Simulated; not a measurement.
# H-terminated Si(111) with 2 oxygen atoms in back bonds of a 2×2 cell: bands and core levels, part 2 of 4

What would XPS and angle-resolved spectra of H-terminated Si(111) with 2 oxygen atoms in back bonds of a 2×2 cell look like?

DFT, PBE, plane-wave PAW, scalar-relativistic; PAW set soft_1.

So far: The structure; Relaxing the atoms.

## Step 2: Relaxing the atoms (continued)

The steps of the relaxation:

| step | energy less that of the first step (eV) | largest force component (eV/Å) |
| --- | --- | --- |
| 1 | 0.0000 | 16.6421 |
| 2 | -7.9203 | 8.7512 |
| 3 | -11.2346 | 2.9239 |
| 4 | -11.9909 | 1.0621 |
| 5 | -12.3206 | 0.5169 |
| 6 | -12.4975 | 0.2807 |
| 7 | -12.5603 | 0.1581 |
| 8 | -12.5791 | 0.1316 |
| 9 | -12.5825 | 0.0494 |
| 10 | -12.5834 | 0.0204 |

The run keeps the 2 symmetry operations that it works with, so distortions that break them were not tested.

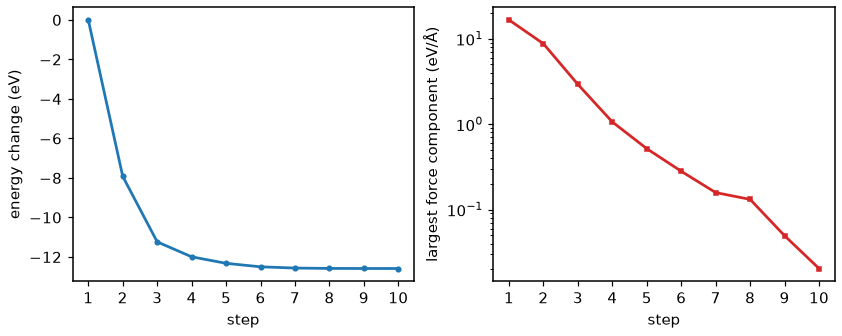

Energy and largest force along the relaxation.

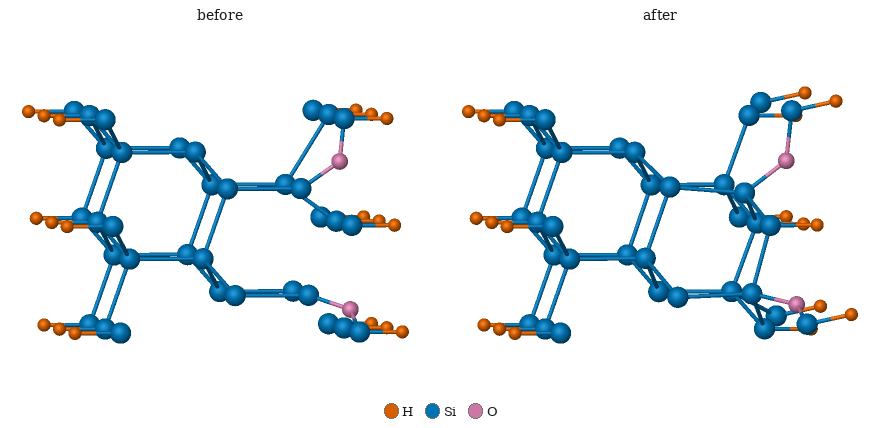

Before and after, at one scale.

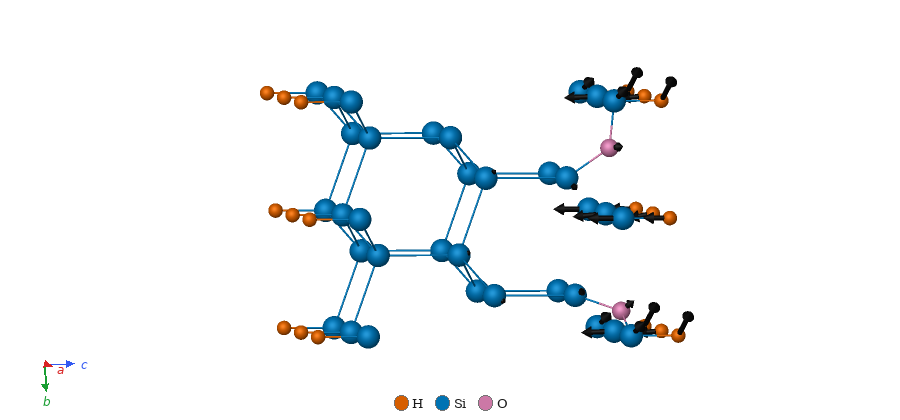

Displacements in the relaxation, exaggerated; the longest in the cell stands for 1.18 Å. Some periodic images of atoms are drawn too.

The atoms that moved most (Å):

| atom | dx | dy | dz | length |
| --- | --- | --- | --- | --- |
| H1 | 1.012 | -0.584 | 0.161 | 1.179 |
| Si7 | 0.004 | -0.002 | -0.689 | 0.689 |
| Si6 | -0.084 | 0.029 | -0.615 | 0.621 |
| Si8 | -0.067 | 0.058 | -0.615 | 0.621 |
| Si5 | 0.459 | -0.265 | 0.186 | 0.561 |
| H3 | 0.013 | -0.008 | -0.560 | 0.560 |
| H4 | -0.106 | 0.098 | -0.483 | 0.504 |
| H2 | -0.137 | 0.043 | -0.483 | 0.504 |

The relaxed structure:

```cif
data_structure
_symmetry_space_group_name_H-M 'P 1'
_symmetry_Int_Tables_number 1
_cell_length_a 7.6792
_cell_length_b 7.6792
_cell_length_c 24.4838
_cell_angle_alpha 90.000
_cell_angle_beta 90.000
_cell_angle_gamma 60.000
_cell_volume 1250.37
loop_
_atom_site_label
_atom_site_type_symbol
_atom_site_fract_x
_atom_site_fract_y
_atom_site_fract_z
_atom_site_occupancy
H1 H 0.17570 0.91215 0.72066 1
H2 H 0.47891 0.00642 0.69436 1
H3 H 0.00228 0.49886 0.69122 1
H4 H 0.47891 0.51466 0.69436 1
Si5 Si 0.07962 0.96019 0.66574 1
Si6 Si 0.48691 0.00440 0.63304 1
Si7 Si 0.00067 0.49967 0.62998 1
Si8 Si 0.48691 0.50868 0.63304 1
O9 O 0.92631 0.20006 0.65992 1
O10 O 0.92631 0.87362 0.65992 1
Si11 Si 0.81933 0.35404 0.60651 1
Si12 Si 0.33112 0.33444 0.59993 1
Si13 Si 0.81933 0.82663 0.60651 1
Si14 Si 0.32867 0.83567 0.59976 1
Si15 Si 0.83440 0.32447 0.50885 1
Si16 Si 0.33183 0.33409 0.50461 1
Si17 Si 0.83440 0.84113 0.50885 1
Si18 Si 0.33139 0.83430 0.50443 1
Si19 Si 0.16392 0.16781 0.47348 1
Si20 Si 0.66467 0.16767 0.47296 1
Si21 Si 0.16392 0.66827 0.47348 1
Si22 Si 0.67150 0.66425 0.47632 1
Si23 Si 0.16667 0.16667 0.37755 1
Si24 Si 0.66667 0.16667 0.37755 1
Si25 Si 0.16667 0.66667 0.37755 1
Si26 Si 0.66667 0.66667 0.37755 1
Si27 Si 0.00000 0.00000 0.34553 1
Si28 Si 0.50000 0.00000 0.34553 1
Si29 Si 0.00000 0.50000 0.34553 1
Si30 Si 0.50000 0.50000 0.34553 1
H31 H 0.00000 0.00000 0.28590 1
H32 H 0.50000 0.00000 0.28590 1
H33 H 0.00000 0.50000 0.28590 1
H34 H 0.50000 0.50000 0.28590 1
```

This step gave:

```
free energy                                                         : -16520.7773 eV
Fermi energy                                                        : 0.1094 eV
symmetry operations                                                 : 2
gap on the k-mesh                                                   : 1.103 eV
ionisation potential, upper face                                    : 5.087 eV
upper vacuum level less the lowest empty level (Kohn–Sham affinity) : 3.984 eV
ionisation potential, lower face                                    : 4.684 eV
```

The relaxation ends 370 meV an atom lower, with a largest force component of 0.020 eV/Å on the free atoms.

## Step 3: Bands by layer

This is the main run. States are solved along the surface zone's path and weighed by where they lie along the normal, since photoemission sees the top layers. The cell holds 4 small cells, so the bands are unfolded.

input.yaml

```yaml
crystal:
  lattice:
    - [7.6791796437, 0.0, 0.0]
    - [3.8395898218, 6.6503646517, 0.0]
    - [0.0, 0.0, 24.4837769138]
  atoms:
    - { symbol: H, position: [0.1756984466, -0.0878492233, 0.7206610724] }
    - { symbol: H, position: [0.4789146164, 0.0064209958, 0.6943592672] }
    - { symbol: H, position: [0.0022786516, 0.4988606742, 0.6912152865] }
    - { symbol: H, position: [0.4789146164, 0.5146643879, 0.6943592672] }
    - { symbol: Si, position: [0.0796196049, -0.0398098024, 0.6657403399] }
    - { symbol: Si, position: [0.4869137987, 0.004404908, 0.6330353837] }
    - { symbol: Si, position: [0.0006670968, 0.4996664516, 0.6299806186] }
    - { symbol: Si, position: [0.4869137987, 0.5086812933, 0.6330353837] }
    - { symbol: O, position: [0.9263136387, 0.2000643054, 0.659919218] }
    - { symbol: O, position: [0.9263136387, 0.8736220559, 0.659919218] }
    - { symbol: Si, position: [0.8193264846, 0.3540436491, 0.6065095014] }
    - { symbol: Si, position: [0.33112274, 0.33443863, 0.599928688] }
    - { symbol: Si, position: [0.8193264846, 0.8266298663, 0.6065095014] }
    - { symbol: Si, position: [0.3286663254, 0.8356668373, 0.599758322] }
    - { symbol: Si, position: [0.8343986472, 0.3244708465, 0.50885105] }
    - { symbol: Si, position: [0.3318263432, 0.3340868284, 0.5046065671] }
    - { symbol: Si, position: [0.8343986472, 0.8411305063, 0.50885105] }
    - { symbol: Si, position: [0.3313900006, 0.8343049997, 0.5044295824] }
    - { symbol: Si, position: [0.1639242222, 0.1678059992, 0.4734818078] }
    - { symbol: Si, position: [0.6646677002, 0.1676661499, 0.4729633176] }
    - { symbol: Si, position: [0.1639242222, 0.6682697786, 0.4734818078] }
    - { symbol: Si, position: [0.6714955991, 0.6642522005, 0.4763180159] }
    - { symbol: Si, position: [0.166666667, 0.1666666665, 0.377546039] }
    - { symbol: Si, position: [0.666666667, 0.1666666665, 0.377546039] }
    - { symbol: Si, position: [0.166666667, 0.6666666665, 0.377546039] }
    - { symbol: Si, position: [0.666666667, 0.6666666665, 0.377546039] }
    - { symbol: Si, position: [0.0, 0.0, 0.345534924] }
    - { symbol: Si, position: [0.5, 0.0, 0.345534924] }
    - { symbol: Si, position: [0.0, 0.5, 0.345534924] }
    - { symbol: Si, position: [0.5, 0.5, 0.345534924] }
    - { symbol: H, position: [0.0, 0.0, 0.285903602] }
    - { symbol: H, position: [0.5, 0.0, 0.285903602] }
    - { symbol: H, position: [0.0, 0.5, 0.285903602] }
    - { symbol: H, position: [0.5, 0.5, 0.285903602] }
kpoints:
  mp_grid: { grid: [3, 3, 1] }
scf:
  occupations: { method: fermi_dirac, width: 0.02 }
  n_extra_bands: 36
hamiltonian:
  xc: pbe
  pseudopotentials: { kind: paw, paw: { folder: soft_1 } }
output:
  forces: true
  write_potential: true
  volumetric_format: []
  dos:
    projected:
      site_lists:
        adsorbate: [0, 8, 9, 1, 2, 3]
        layer_1: [4, 5, 6, 7]
        layer_2: [10, 11, 12, 13]
        layer_3: [14, 15, 16, 17]
        middle: [18, 19, 20, 21]
        other_layers: [22, 23, 24, 25, 26, 27, 28, 29, 30, 31, 32, 33]
    de: 0.05
    e_range: [-30, 12]
    method: { smearing: { sigma: 0.12, scheme: gaussian } }
  eigenstates:
    kpoints:
      - [0.33333333, -0.33333333, 0.0]
      - [0.25, -0.375, 0.0]
      - [0.16666667, -0.41666667, 0.0]
      - [0.08333333, -0.45833333, 0.0]
      - [0.0, 0.5, 0.0]
      - [-0.08333333, 0.45833333, 0.0]
      # [... 29 more points ...]
      - [0.25, 0.5, 0.0]
      - [0.29166667, -0.41666667, 0.0]
    e_range: [-8.0, 6.0]
    unfold:
      supercell_matrix: [[2, 0, 0], [0, 2, 0], [0, 0, 1]]
      layers:
        axis: 3
        edges: [0.12253, 0.373014, 0.415833, 0.590732, 0.633212, 0.884032]
efield:
  axis: 3
  dipole_correction: true
```

The run is started by

```console
$ dft run input.yaml --threads 4 --pin off --max-ram 11264MiB --backend cpu --events-out ev --progress --plain --runs-dir out
```

Numbers of over 12 decimals in the logs are rounded to 6 here.

The program printed:

```text
[...]
Crystal: 34 atoms, lattice volume = 1250.370 Å³
Basis set: ecut = 420 eV, 24399 PW (Γ), exchange–correlation on 108×108×360 points (8 copies of the dense FFT grid, shifted against one another)
Bands: 94, of which v1, the nominal top of the filled ones, is band 58 counted from 1 (57 counted from 0)
Symmetry: 2 space group operations
[...]
k-points: 4 of 9 (time reversal used)
[...]
SCF iter   1: F=—  HF=-16528.953790 eV  |F-HF|=—  |Δ(HF+E_count)|=         —  Δρ=4.96e-2  dr2=2.90e1  ethr=3.10e-3  p=-0.000 e·Å  D=-1.45e-7 V/Å  ΔV_dip=0.00 eV  dr2_dipole=1.56e-1  V_vac-E_F(+/−)=6.38/6.38 eV  ⟨swp⟩=9.0  Hψ=2366  notcnv=0  defer=65
[...]
SCF iter  11: F=-16520.777265 eV  HF=-16520.777265 eV  |F-HF|=5.35e-10  |Δ(HF+E_count)|=   1.98e-7  Δρ=1.17e-6  dr2=3.37e-8  ethr=8.62e-11  p=-0.114 e·Å  D=-1.65e-2 V/Å  ΔV_dip=0.40 eV  dr2_dipole=4.91e-10  V_vac-E_F(+/−)=4.54/4.13 eV  ⟨swp⟩=27.5  Hψ=4517  notcnv=0
SCF 1 converged in 11 iterations: F = -16520.777265 eV  dr2 = 3.37e-8
[...]
NSCF: frozen V_eff on 37 k-points
efield: sawtooth ramp at fractional position 0.9533 (kept from the solve that this one continues, or follows in the run), width 0.1000; the density the first Hamiltonian is built on has a dipole p = -0.114 e·Å; the dipole correction subtracts the counter field D = -1.65e-2 V/Å, which shifts the + side's vacuum level by +0.40 eV against the − side's; the planar-averaged density in the ramp window peaks in size at 2.5e-6 e/Å³
[...]
SCF converged after 11 iterations
Free energy (F): -16520.777265 eV
[...]
Internal energy: -16520.777265 eV  (E = F + TS)
E sigma→0 (E₀):  -16520.777265 eV
Fermi energy:    0.108091 eV
Dipole field:    D = -0.016442 V/Å  (p = -0.113613 e·Å, saw-weighted, corrected)
Work function:   Φ+ = 4.5350 eV   Φ− = 4.1325 eV
[...]
--- Forces (eV/Å), atoms counted from 1 ---
  atom   1  H      0.00886929    -0.00512068     0.01021789
  atom   2  H      0.00110336    -0.00269668     0.00252592
  atom   3  H     -0.00550296     0.00317714     0.00238335
  atom   4  H      0.00288708     0.00039280     0.00252592
  atom   5  Si    -0.02042078     0.01178994    -0.01974023
  atom   6  Si     0.00225564     0.01050004    -0.00355044
  atom   7  Si     0.00492994    -0.00284630     0.00161732
  atom   8  Si    -0.00796548    -0.00720346    -0.00355044
  atom   9  O      0.00680661    -0.00496783    -0.00976909
  atom  10  O      0.00770557    -0.00341079    -0.00976909
  atom  11  Si    -0.00334011    -0.00855080     0.00697260
  atom  12  Si    -0.00508250     0.00293438    -0.00568400
  atom  13  Si     0.00573515     0.00716802     0.00697260
  atom  14  Si    -0.00011146     0.00006435     0.01767129
  atom  15  Si    -0.00141745     0.00062748     0.00916321
  atom  16  Si     0.00144030    -0.00083156    -0.00008798
  atom  17  Si    -0.00125213     0.00091381     0.00916321
  atom  18  Si    -0.00001948     0.00001125    -0.00235320
  atom  19  Si     0.00035655     0.00487855    -0.00415654
  atom  20  Si     0.00493931    -0.00285171    -0.00404464
  atom  21  Si    -0.00404667    -0.00274806    -0.00415654
  atom  22  Si     0.00355137    -0.00205038    -0.00654587
  atom  23  Si    -0.06787651     0.03233799    -0.17204836
  atom  24  Si     0.02654294    -0.01532458    -0.25058469
  atom  25  Si    -0.06194378     0.04261379    -0.17204836
  atom  26  Si     0.10835563    -0.06255915     0.28158653
  atom  27  Si    -0.00131321     0.00075818     0.80840934
  atom  28  Si     0.02422253     0.05104002     0.89297309
  atom  29  Si     0.01301345    -0.00751332     0.81283727
  atom  30  Si    -0.03209069    -0.04649734     0.89297309
  atom  31  H      0.00023469    -0.00013550    -0.77539358
  atom  32  H     -0.01885056    -0.02798443    -0.76916359
  atom  33  H     -0.00651406     0.00376089    -0.77629398
  atom  34  H      0.01480994     0.03031728    -0.76916359
  max |Σ_I F_I| component: 1.12e-4 eV/Å
--- Band table (eV) ---
  k-point 0: bands = [... 54 lower, -1.0505, -0.6967, -0.5470, -0.4434, 0.6595, 0.7995, 0.8442, 0.9977, ... 32 higher]
  k-point 1: bands = [... 54 lower, -1.5922, -1.3428, -1.0904, -0.8155, 0.8733, 1.2331, 1.4994, 1.6452, ... 32 higher]
  k-point 2: bands = [... 54 lower, -1.4424, -1.2746, -1.0657, -0.7891, 0.8571, 1.1465, 1.5560, 1.7054, ... 32 higher]
  k-point 3: bands = [... 54 lower, -1.7257, -1.6695, -1.2810, -1.1963, 1.4238, 1.6515, 2.0247, 2.1614, ... 32 higher]
```

Run time: 5.3 min. Hardware: 4 threads of Arm Neoverse V1, shared host; peak memory 4.5 GiB; 21 min of CPU time.

This step gave:

```yaml
fermi_energy: 0.1081 eV
zero_of_energy: valence-band maximum
share_of_occupied_states_in_no_projected_shell: 0.0129 of the occupied states in the window
```

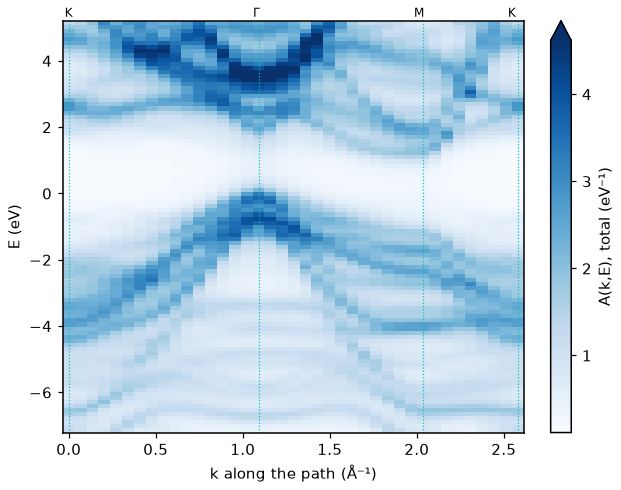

A(k,E), total over k along the path and E. Zero: valence-band maximum.

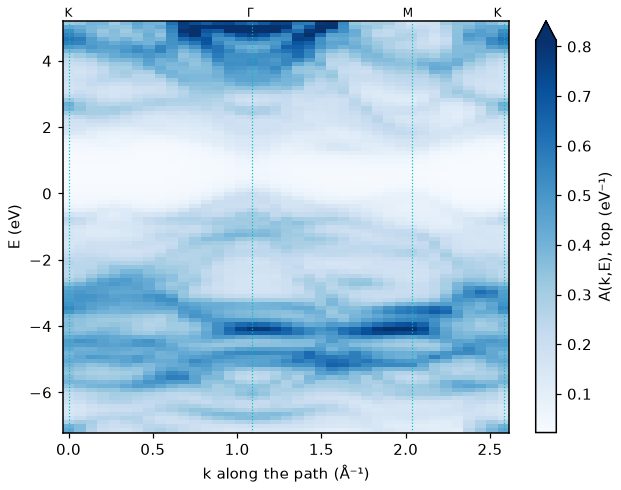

A(k,E), top over k along the path and E. Zero: valence-band maximum.

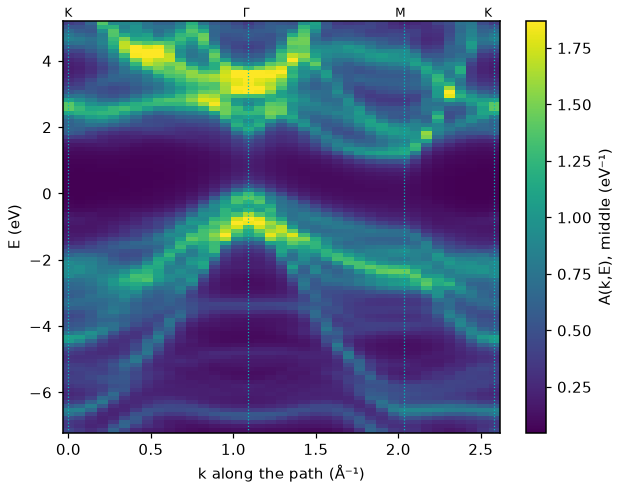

A(k,E), middle over k along the path and E. Zero: valence-band maximum.

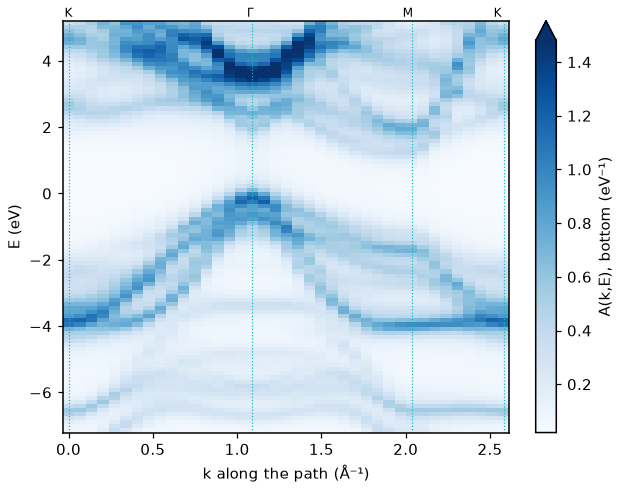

A(k,E), bottom over k along the path and E. Zero: valence-band maximum.

Peaks of A(k,E) at the labelled points: for each region the eleven nearest the zero at most, each over 6 % of that point's highest, less those above the energy where the solved bands run out; weight and spread sum the levels within three half widths or 0.3 eV, so near peaks share levels. Peaks of the spectral function, the first 40 of 125 rows:

| point | weight on | E (eV) | A (1/eV) | weight near the peak | rms spread of levels (eV) |
| --- | --- | --- | --- | --- | --- |
| K | total | -5.63 | 1.128 | 1 | 0.297 |
| K | total | -5.23 | 1.131 | 1.31 | 0.366 |
| K | total | -4.37 | 2.41 | 2.709 | 0.282 |
| K | total | -3.89 | 2.806 | 3.531 | 0.373 |
| K | total | -3.45 | 2.498 | 3.19 | 0.335 |
| K | total | -2.93 | 1.785 | 2.837 | 0.402 |
| K | total | -2.43 | 1.854 | 2.231 | 0.326 |
| K | total | -2.13 | 1.805 | 1.81 | 0.253 |
| K | total | -0.79 | 0.648 | 0.428 | 0.21 |
| K | total | 2.63 | 2.922 | 2.605 | 0.238 |
| K | total | 4.65 | 2.75 | 2.791 | 0.235 |
| K | top | -5.63 | 0.396 | 0.373 | 0.298 |
| K | top | -5.03 | 0.438 | 0.598 | 0.402 |
| K | top | -4.49 | 0.483 | 0.589 | 0.366 |
| K | top | -3.95 | 0.376 | 0.585 | 0.409 |
| K | top | -3.49 | 0.547 | 0.626 | 0.328 |
| K | top | -2.09 | 0.261 | 0.213 | 0.253 |
| K | top | -1.25 | 0.162 | 0.241 | 0.372 |
| K | top | -0.79 | 0.244 | 0.178 | 0.2 |
| K | top | 2.63 | 0.419 | 0.344 | 0.223 |
| K | top | 3.41 | 0.184 | 0.144 | 0.306 |
| K | top | 4.65 | 0.6 | 0.669 | 0.257 |
| K | middle | -6.57 | 0.857 | 0.538 | 0.127 |
| K | middle | -5.61 | 0.392 | 0.372 | 0.293 |
| K | middle | -5.27 | 0.404 | 0.396 | 0.334 |
| K | middle | -4.37 | 1.121 | 0.834 | 0.202 |
| K | middle | -3.31 | 0.686 | 0.688 | 0.327 |
| K | middle | -2.41 | 0.923 | 1.086 | 0.307 |
| K | middle | -2.13 | 0.913 | 0.986 | 0.255 |
| K | middle | -0.77 | 0.196 | 0.11 | 0.21 |
| K | middle | 1.93 | 0.625 | 0.66 | 0.274 |
| K | middle | 2.61 | 1.449 | 1.281 | 0.231 |
| K | middle | 4.67 | 0.832 | 0.793 | 0.218 |
| K | bottom | -6.57 | 0.583 | 0.362 | 0.04 |
| K | bottom | -3.89 | 1.185 | 1.172 | 0.298 |
| K | bottom | -2.45 | 0.39 | 0.371 | 0.286 |
| K | bottom | 2.65 | 0.564 | 0.512 | 0.236 |
| K | bottom | 4.65 | 0.798 | 0.783 | 0.223 |
| Γ | total | -5.83 | 1.171 | 0.815 | 0.132 |
| Γ | total | -5.13 | 0.948 | 0.869 | 0.184 |

The DOS has structure finer than the step of the table below, so its rows give means over 2 eV, whole bins alone (the curve runs from -22.4 to 4.93 eV). Peaks (eV: height): total -2.5: 20.6, 2.7: 20.7, 3.1: 20.6, 4.3: 31.2; Si 3p -2.5: 17.5, -1.3: 15.7, 4.0: 14.6, 4.3: 16.2; Si 3s -10.6: 5.63, -10.3: 6.11, -9.7: 7.01, -9.4: 8.11; O 2p -5.7: 2.38, -5.1: 2.65, -4.5: 2.37, -4.2: 4.27; H 1s -5.2: 1.37, -4.0: 3.00, -3.6: 2.90, -2.7: 1.93.

The DOS by E, zero at the valence-band maximum; means over each step; values in states/eV/cell:

| E (eV) | total | Si 3p | Si 3s | O 2p | H 1s | O 2s |
| --- | --- | --- | --- | --- | --- | --- |
| -20 | 2.00 | 0.302 | 0.201 | 0.0241 | 0.00230 | 1.46 |
| -18 | 0 | 0 | 0 | 0 | 0 | 0 |
| -16 | 0 | 0 | 0 | 0 | 0 | 0 |
| -14 | 0 | 0 | 0 | 0 | 0 | 0 |
| -12 | 0.772 | 0.0970 | 0.637 | 0.0141 | 0.0150 | 9.8e-4 |
| -10 | 7.76 | 1.70 | 5.19 | 0.518 | 0.266 | 0.0261 |
| -8 | 6.62 | 1.97 | 3.54 | 0.563 | 0.449 | 0.0340 |
| -6 | 9.22 | 4.09 | 2.91 | 1.16 | 0.880 | 0.0565 |
| -4 | 12.6 | 7.74 | 1.06 | 1.97 | 1.62 | 0.0351 |
| -2 | 15.9 | 13.6 | 0.603 | 0.551 | 0.844 | 0.0180 |
| 0 | 3.18 | 2.66 | 0.0821 | 0.284 | 0.0466 | 0.0138 |
| 2 | 10.7 | 6.07 | 2.34 | 0.130 | 0.372 | 0.0517 |

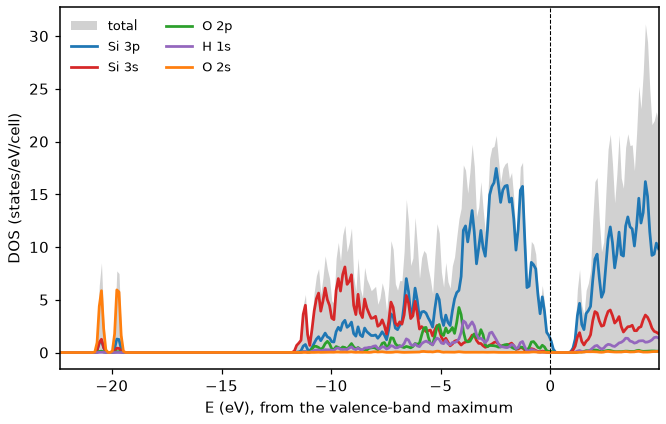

DOS, plotted against E.

(Continued in part 3 of 4.)

[Logs are printed without paths, hosts, clocks, repeated set-up lines and the standing remarks that a program may print on its own settings, such as how far it seeks lower states.]

[Hosts, paths, dates, database ids (printed as entryN), source tags and the programs' standing remarks are cut or masked in the printed files.]

[Maps of the electrostatic potential energy from the program leave out the sawtooth potential of an applied field or a dipole correction, so their vacuum need not be flat; work functions include it.]
